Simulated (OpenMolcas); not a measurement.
# A workflow on SnH2F (SMILES [F][SnH2])

Aim: a single-point energy (ROHF/ANO-RCC-MB), then a single-point energy (CASSCF(3,3)/ANO-RCC-VDZP), then an energy scan (CASPT2(3,3)/ANO-RCC-VDZP), then the energy along one coordinate (SC-NEVPT2(3,3)/ANO-RCC-VDZP), then an energy scan (MC-PDFT[tPBE](3,3)/ANO-RCC-VDZP) of SnH2F. 

The calculation is run with OpenMolcas 26.06.

**1. The structure to begin with**

SnH2F has 4 atoms, charge 0, and is taken as a doublet. SMILES: `[F][SnH2]`. The coordinates come from a PBE0-D4/def2-TZVP relaxation.

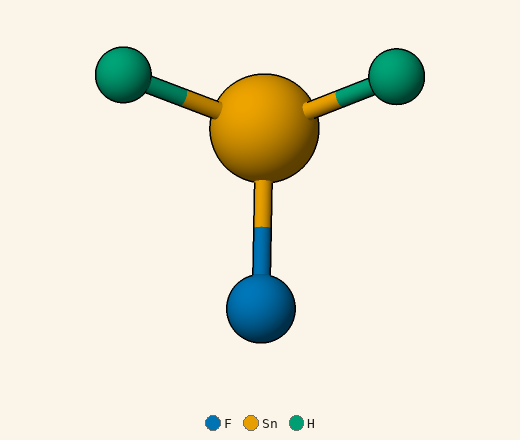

The structure, seen from a chosen angle (fluorine blue, tin amber, hydrogen teal).

**2. The energy at ROHF/ANO-RCC-MB (DKH2) (run 1)**

Contents of geom.xyz:

```xyz
4

F     -1.552600    -0.190000     0.640700
Sn     0.028300    -0.242200    -0.468300
H      1.184100    -1.054400     0.524100
H      0.395700     1.426200    -0.716700
```

Contents of step1.inp:

```
>>> EXPORT MOLCAS_PRINT=2

&GATEWAY
 Coord=geom.xyz
 Basis=ANO-RCC-MB
 Group=NoSym

&SEWARD

&SCF
 UHF
 Spin=2
 PrOrbitals=0

&RASSCF
 FileOrb=$Project.UnaOrb
 Spin=2
 Nactel=1 0 0
 Inactive=30
 Ras2=1
 OutOrbitals=Canonical
 OrbListing=Nothing
```

Command:

```sh
$ export MOLCAS_MEM=1860
$ pymolcas step1.inp > step1.log
```

Log, shortened:

```text
--- Start Module: gateway ---
[...]
--- Stop Module: gateway /rc=_RC_ALL_IS_WELL_ ---
[...]
      Basis functions           34
[...]
--- Start Module: scf ---
[...]
       Convergence after  11 Iterations
[...]
::    Total SCF energy                              -6273.0439088306
[...]
      Total spin, S                                     0.5021509108
[...]
--- Stop Module: scf /rc=_RC_ALL_IS_WELL_ ---
--- Start Module: rasscf ---
[...]
      Number of active orbitals                  1
[...]
      Spin quantum number                      0.5
[...]
      Active orbitals                            1
[...]
      Number of CSFs                             1
[...]
      Number of root(s) required                 1
[...]
      Convergence after  9 iterations
[...]
      printout of CI-coefficients larger than  0.05 for root  1
      energy=   -6273.043332
      conf/sym  1     Coeff  Weight
             1  u   1.00000 1.00000
      Natural orbitals and occupation numbers for root  1
      sym 1:   1.000000
      ************************************************************************************************************************
      *                                                    Final results                                                     *
[...]
::    RASSCF root number  1 Total energy:  -6273.04333248
[...]
      Total electronic charge=   61.000000
      Total            charge=   -0.000000
[...]
      Dipole Moment (debye):
      Origin of the operator (angstrom)=   -0.1739   -0.2290   -0.3135
                   X=  1.9947E+00               Y= -4.2823E-01               Z= -2.1240E+00           Total=  2.9451E+00
      Quadrupole Moment (debye*angstrom):
[...]
--- Stop Module: rasscf /rc=_RC_ALL_IS_WELL_ ---
[...]
```

Wall time 4.2 s (1 thread of Arm Neoverse V2, shared host); peak memory 0.41 GiB.

**3. The energy at CASSCF(3,3)/ANO-RCC-VDZP (DKH2) (run 2)**

geom.xyz is that of step 2.

Contents of step2.input:

```
&GATEWAY
Coord=geom.xyz
Basis=ANO-RCC-MB
Group=NoSym
&SEWARD
&RASSCF
FileOrb=$CurrDir/step1.RasOrb
Alter=1
1 20 30
Spin=2
Nactel=3 0 0
Inactive=29
Ras2=3
OrbListing=Nothing
>>> COPY $Project.RunFile RUNFIL1
>>> COPY $Project.RasOrb INPORB
&GATEWAY
Coord=geom.xyz
Basis=ANO-RCC-VDZP
Group=NoSym
&SEWARD
>>> COPY $Project.RunFile RUNFIL2
&EXPBAS
&RASSCF
FileOrb=$Project.ExpOrb
Spin=2
Nactel=3 0 0
Inactive=29
Ras2=3
OrbListing=Nothing
```

Command:

```sh
$ export MOLCAS_MEM=1860
$ pymolcas step2.input > step2.log
```

Log, shortened:

```text
--- Start Module: gateway ---
[...]
      Basis functions           34
[...]
      Number of active orbitals                  3
[...]
      Spin quantum number                      0.5
[...]
      Active orbitals                            3
[...]
      Number of CSFs                             8
[...]
      Number of root(s) required                 1
[...]
      Convergence after 14 iterations
[...]
      printout of CI-coefficients larger than  0.05 for root  1
      energy=   -6273.058193
      conf/sym  111     Coeff  Weight
             1  2u0  -0.99153 0.98314
             5  02u   0.05095 0.00260
             8  0u2  -0.11402 0.01300
      Natural orbitals and occupation numbers for root  1
      sym 1:   1.967578   1.001367   0.031054
      ************************************************************************************************************************
      *                                                    Final results                                                     *
[...]
::    RASSCF root number  1 Total energy:  -6273.05819335
[...]
      Basis functions           67
[...]
--- Start Module: expbas ---
[...]
      Convergence after 29 iterations
[...]
::    RASSCF root number  1 Total energy:  -6273.18322494
[...]
```

Run time: 13 s. Hardware: 1 thread of Arm Neoverse V2, shared host; peak memory 0.45 GiB.

**4. The energy along one coordinate at CASPT2(3,3)/ANO-RCC-VDZP (DKH2, ipea shift 0.25 Eh, pt2 variant SS) (run 3)**

Contents of step3.input:

```
>>> COPY $CurrDir/step2.RasOrb $Project.RasOrb
>>> ForEach K in (1, 2, 3, 4, 5, 6, 7, 8, 9)

&GATEWAY
  COORD=$CurrDir/point$K.xyz
  BASIS=ANO-RCC-VDZP
  GROUP=NoSym

&SEWARD

&RASSCF
  FILEORB=$Project.RasOrb
  SPIN=2
  NACTEL=3 0 0
  INACTIVE=29
  RAS2=3
  ORBLISTING=Nothing

&CASPT2
  IMAGINARY=0.2
  FROZEN=19
>>> EndDo
```

Command:

```sh
$ export MOLCAS_MEM=1860
$ pymolcas step3.input > step3.log
```

Log:

```text
--- Start Module: gateway ---

                                              &GATEWAY

                       available to each process: 1.9 GB of memory, 1 thread

++    Symmetry information:
      ---------------------

                    Character Table for C1

                             E
                    a        1  x, y, xy, Rz, z, xz, Ry, yz, Rx, I
--

++    Basis set information:
      ----------------------

      Basis set label: F.ANO-RCC...3S2P1D.

      Electronic valence basis set:
      ------------------
      Associated Effective Charge   9.000000 au
      Associated Actual Charge      9.000000 au
      Nuclear Model: Point charge

      Shell  nPrim  nBasis  Cartesian Spherical Contaminant
         s      14       3        X
         p       9       2        X
         d       4       1                 X

      Basis set label: SN.ANO-RCC...6S5P3D1F.

      Electronic valence basis set:
      ------------------
      Associated Effective Charge  50.000000 au
      Associated Actual Charge     50.000000 au
      Nuclear Model: Point charge

      Shell  nPrim  nBasis  Cartesian Spherical Contaminant
         s      22       6        X
         p      19       5        X
         d      13       3                 X
         f       5       1                 X

      Basis set label: H.ANO-RCC...2S1P.

      Electronic valence basis set:
      ------------------
      Associated Effective Charge   1.000000 au
      Associated Actual Charge      1.000000 au
      Nuclear Model: Point charge

      Shell  nPrim  nBasis  Cartesian Spherical Contaminant
         s       8       2        X
         p       4       1        X
--

++    Molecular structure info:
      -------------------------

                    ************************************************
                    **** Cartesian Coordinates / bohr, angstrom ****
                    ************************************************

     Center  Label                x              y              z                     x              y              z
        1      F1              -2.635830      -0.368893       1.001589             -1.394821      -0.195210       0.530018
        2      SN2              0.053479      -0.457692      -0.884959              0.028300      -0.242200      -0.468300
        3      H3               2.237625      -1.992527       0.990405              1.184100      -1.054400       0.524100
        4      H4               0.747765       2.695127      -1.354367              0.395700       1.426200      -0.716700

                    ***************************************
                    *    InterNuclear Distances / bohr    *
                    ***************************************

               1 F1            2 SN2           3 H3            4 H4
    1 F1       0.000000
    2 SN2      3.286233        0.000000
    3 H3       5.136815        3.262392        0.000000
    4 H4       5.136873        3.262307        5.449013        0.000000

                    *******************************************
                    *    InterNuclear Distances / angstrom    *
                    *******************************************

               1 F1            2 SN2           3 H3            4 H4
    1 F1       0.000000
    2 SN2      1.739000        0.000000
    3 H3       2.718285        1.726384        0.000000
    4 H4       2.718316        1.726338        2.883494        0.000000
--

            Nuclear Potential Energy            171.27526290 au

--- Stop Module: gateway /rc=_RC_ALL_IS_WELL_ ---

--- Start Module: seward ---

                                              &SEWARD

                       available to each process: 1.9 GB of memory, 1 thread

               SEWARD will generate:
                  Multipole Moment integrals up to order  2
                  Kinetic Energy integrals
                  Nuclear Attraction integrals (point charge)
                  One-Electron Hamiltonian integrals
                  Velocity integrals
                  Relativistic Douglas-Kroll-Hess integrals:
                    - Parametrization         : EXP
                    - DKH order of Hamiltonian: 2
                    - DKH order of Properties : 0
                         - multipole moment operators
                         - electric potential operators
                         - contact operators
                  Orbital angular momentum around ( -0.2885  -0.4341  -0.6206 )
                  Velocity quadrupole around ( -0.2885  -0.4341  -0.6206 )
                  Atomic mean-field integrals
                  Two-Electron Repulsion integrals

                   Integrals are discarded if absolute value <: 1.00E-14
                   Integral cutoff threshold is set to       <: 1.00E-16

            Nuclear Potential Energy            171.27526290 au

      Basis set specifications :
      Symmetry species         a
      Basis functions           67

--- Stop Module: seward /rc=_RC_ALL_IS_WELL_ ---
--- Module seward spent 5 seconds ---

--- Start Module: rasscf ---

                                              &RASSCF

                       available to each process: 1.9 GB of memory, 1 thread

      Header of the ONEINT file:
      --------------------------

      OrdInt status: non-squared

[... 88 lines left out ...]
      Convergence after 17 iterations
[... 12 lines left out ...]
      conf/sym  111     Coeff  Weight
[... 14 lines left out ...]
      RASSCF energy for state  1                  -6273.15702705
[... 42 lines left out ...]
      Dipole Moment (debye):
[... 139 lines left out ...]
      Imaginary shift                            0.20
[... 49 lines left out ...]
      Total energy:           -6273.7373242735
[... 254 lines left out ...]
                                         RASSCF iterations: Energy and convergence statistics
[... 22 lines left out ...]
      energy=   -6273.183229
[... 11 lines left out ...]
++    Final optimization conditions:
[... 17 lines left out ...]
      Von Neumann Entropy (Root   1) =  0.58338
[... 126 lines left out ...]
 ###    WARNING: User changed nr of frozen orbitals.                         ###
[... 89 lines left out ...]
      Reference energy:       -6273.1832289032
[... 190 lines left out ...]
      Nuclear repulsion energy =  146.03970496
[... 89 lines left out ...]
      printout of CI-coefficients larger than  0.05 for root  1
[... 9 lines left out ...]
      *                                                    Final results                                                     *
[... 19 lines left out ...]
::    RASSCF root number  1 Total energy:  -6273.17553423
[... 115 lines left out ...]
      Spin density orbitals for root   1 are written to the SPDORB.1 file
[... 99 lines left out ...]
  FINAL CASPT2 RESULT:
[... 30 lines left out ...]
::    CASPT2 Root  1     Total energy:  -6273.75450166
[... 248 lines left out ...]
      Note: transformation to natural orbitals
[... 9 lines left out ...]
      Natural orbitals and occupation numbers for root  1
[... 20 lines left out ...]
      Final state energy(ies):
[... 117 lines left out ...]
      Natural orbitals for root   1 are written to the RASORB.1 file
[... 72 lines left out ...]
 Compute H0 matrices for state    1
[... 35 lines left out ...]
      Reference weight:           0.88012
[... 263 lines left out ...]
      Convergence after 35 iterations
[... 12 lines left out ...]
      conf/sym  111     Coeff  Weight
[... 16 lines left out ...]
      RASSCF energy for state  1                  -6273.10233031
[... 42 lines left out ...]
      Dipole Moment (debye):
[... 139 lines left out ...]
      Imaginary shift                            0.20
[... 50 lines left out ...]
      Total energy:           -6273.6754781483
[... 254 lines left out ...]
                                         RASSCF iterations: Energy and convergence statistics
[... 22 lines left out ...]
      energy=   -6273.074083
[... 11 lines left out ...]
++    Final optimization conditions:
[... 17 lines left out ...]
      Von Neumann Entropy (Root   1) =  0.68320
[... 126 lines left out ...]
 ###    WARNING: User changed nr of frozen orbitals.                         ###
[... 88 lines left out ...]
      Reference energy:       -6273.0740831717
[... 190 lines left out ...]
      Nuclear repulsion energy =   94.54322945
[... 89 lines left out ...]
      printout of CI-coefficients larger than  0.05 for root  1
[... 9 lines left out ...]
      *                                                    Final results                                                     *
[... 19 lines left out ...]
::    RASSCF root number  1 Total energy:  -6273.07455790
[... 117 lines left out ...]
      Spin density orbitals for root   1 are written to the SPDORB.1 file
[... 98 lines left out ...]
  FINAL CASPT2 RESULT:
[... 30 lines left out ...]
::    CASPT2 Root  1     Total energy:  -6273.61478825
[... 248 lines left out ...]
      Note: transformation to natural orbitals
[... 8 lines left out ...]
      Natural orbitals and occupation numbers for root  1
[... 20 lines left out ...]
      Final state energy(ies):
[... 119 lines left out ...]
      Natural orbitals for root   1 are written to the RASORB.1 file
[... 72 lines left out ...]
 Compute H0 matrices for state    1
[... 34 lines left out ...]
      Reference weight:           0.88947
[... 263 lines left out ...]
      Convergence after  9 iterations
[... 12 lines left out ...]
      conf/sym  111     Coeff  Weight
[... 14 lines left out ...]
      RASSCF energy for state  1                  -6273.07420513
[... 42 lines left out ...]
      Dipole Moment (debye):
[... 70 lines left out ...]
      NBO located      1.000 non-bonded electrons on atom SN2
      NBO located      1.000 non-bonded electrons on atom SN2
      NBO located      1.000 non-bonded electrons on atom SN2
      NBO located      1.000 non-bonded electrons on atom SN2
      NBO located      1.000 non-bonded electrons on atom SN2
      NBO located      1.000 non-bonded electrons on atom SN2
      NBO located      1.000 non-bonded electrons on atom SN2
      NBO located      1.000 non-bonded electrons on atom SN2
      NBO located      1.000 non-bonded electrons on atom SN2
      NBO located      1.000 non-bonded electrons on atom SN2
      The remaining    1.959 electrons are to be considered as diffuse
--

--

      Average orbitals are written to the RASORB file
      Natural orbitals for root   1 are written to the RASORB.1 file
      Spin density orbitals for root   1 are written to the SPDORB.1 file

--- Stop Module: rasscf /rc=_RC_ALL_IS_WELL_ ---
--- Module rasscf spent 1 second ---

--- Start Module: caspt2 ---

                                              &CASPT2

                       available to each process: 1.9 GB of memory, 1 thread

 ###############################################################################
 ###    WARNING: User changed nr of frozen orbitals.                         ###
 ###############################################################################

++    Wave function specifications:
      -----------------------------

      Number of closed shell electrons          20
      Number of electrons in active shells       3
      Max number of holes in RAS1 space          0
      Max number of electrons in RAS3 space      0
      Number of inactive orbitals               10
      Number of active orbitals                  3
      Number of secondary orbitals              35
      Spin quantum number                      0.5
      State symmetry                             1
      Number of CSFs                             8
      Number of CASSCF root(s) available         1
      CASPT2 state passed to geometry opt.       1
      A file JOBMIX will be created
      This is a CASSCF or RASSCF reference function
--

++    Orbital specifications:
      -----------------------

      Symmetry species                           1
                                                 a
      Frozen orbitals                           19
      Inactive orbitals                         10
      Active orbitals                            3
      Secondary orbitals                        35
      Deleted orbitals                           0
      Number of basis functions                 67
--

++    CASPT2 specifications:
      ----------------------

      Type of calculation                        SS-CASPT2
      Fock operator                              state-specific
      IPEA shift                                 0.25
      Real shift                                 0.00
      Imaginary shift                            0.20
      The input orbitals will be transformed to quasi-canonical
--

--------------------------------------------------------------------------------
 Estimated memory requirements:
  POLY3 :                   250248
  RHS:                      292414
  SIGMA :                   325600
  PRPCTL:                        0
 Available workspace:    232488776

++ CASPT2 computation for group   1

********************************************************************************
 Multi-State initialization phase begins for group   1
--------------------------------------------------------------------------------
********************************************************************************
 Compute H0 matrices for state    1
--------------------------------------------------------------------------------
--------------------------------------------------------------------------------
 H0 matrices have been computed.

********************************************************************************
  CASPT2 EQUATION SOLUTION
--------------------------------------------------------------------------------

  Total nr of CASPT2 parameters:
   Before reduction:      122220
   After  reduction:      117560

 Variance of |WF0>:       2.8600771196

 The contributions to the second order correlation energy in atomic units.
-----------------------------------------------------------------------------------------------------------------------------
  IT.      VJTU        VJTI        ATVX        AIVX        VJAI        BVAT        BJAT        BJAI        TOTAL       RNORM
-----------------------------------------------------------------------------------------------------------------------------
   1    -0.000000   -0.000279   -0.000001   -0.019882   -0.016544   -0.006153   -0.075338   -0.417356   -0.535554    0.006879
   2    -0.000000   -0.000298   -0.000001   -0.019980   -0.016623   -0.006310   -0.075568   -0.417676   -0.536456    0.001759
   3    -0.000000   -0.000302   -0.000001   -0.019983   -0.016633   -0.006310   -0.075576   -0.417683   -0.536488    0.000557
   4    -0.000000   -0.000303   -0.000001   -0.019978   -0.016629   -0.006304   -0.075557   -0.417660   -0.536433    0.000131
   5    -0.000000   -0.000303   -0.000001   -0.019978   -0.016629   -0.006304   -0.075556   -0.417659   -0.536430    0.000027
   6    -0.000000   -0.000303   -0.000001   -0.019979   -0.016630   -0.006304   -0.075557   -0.417660   -0.536433    0.000005
-----------------------------------------------------------------------------------------------------------------------------

  FINAL CASPT2 RESULT:

      Reference energy:       -6273.0742051250
      E2 (Non-variational):      -0.5364331411
      Shift correction:          -0.0015469169
      E2 (Variational):          -0.5379800580
      Total energy:           -6273.6121851830
      Residual norm:              0.0000008326
      Reference weight:           0.88958

      Contributions to the CASPT2 correlation energy
      Active & Virtual Only:         -0.0063041904
      One Inactive Excited:          -0.0955359499
      Two Inactive Excited:          -0.4345930008

++ Denominators, etc.
--------------------------------------------------------------------------------------------------------------
 Report on small energy denominators, large coefficients, and large energy contributions.
CASE  SYMM ACTIVE-MIX  NON-ACTIVE INDICES          DENOMINATOR     RHS VALUE       COEFFICIENT     CONTRIBUTION
VJTU     1  Mu1.0001  In1.028                       0.25163141      0.00000011      0.00004119      0.00000000
VJTU     1  Mu1.0001  In1.029                       0.14834793     -0.00000000     -0.00000000      0.00000000
AIVX     1  Mu1.0004  In1.020 Se1.063               4.67857353      0.18256173     -0.03878405     -0.00708048
[... 22 lines of this table left out ...]
BJAIM    1  Se1.066 In1.026 Se1.066 In1.027         6.96564831     -0.25450405      0.03650693     -0.00929116
--

   (Skipping property calculation,
    use PROP keyword to activate)
--

  Total CASPT2 energies:
::    CASPT2 Root  1     Total energy:  -6273.61218518

  A NEW JOBIPH FILE NAMED 'JOBMIX' IS PREPARED.
********************************************************************************
--- Stop Module: caspt2 /rc=_RC_ALL_IS_WELL_ ---

>>> END FOREACH

.##################.
.# Happy landing! #.
.##################.

    Timing: Wall=83.39 User=72.77 System=10.47
```

Run time: 84 s. Hardware: 1 thread of Arm Neoverse V2, shared host; peak memory 0.45 GiB.

The scan, from its lowest point:

```
Sn2–F1 (Å)  energy (kJ/mol)
     1.739             67.5
     1.932              0.0
     2.125             22.4
     2.415            107.9
     2.801            229.9
     3.284            381.8
     3.864            389.2
     4.636            393.0
     5.795            396.1
```

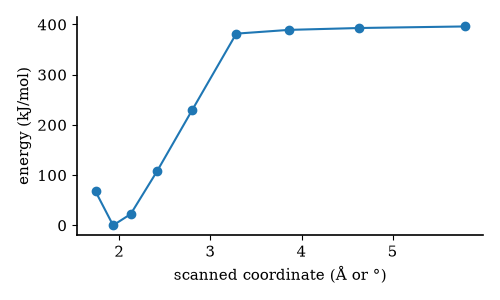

Energy along the scan.

[end of part 1 of 3]
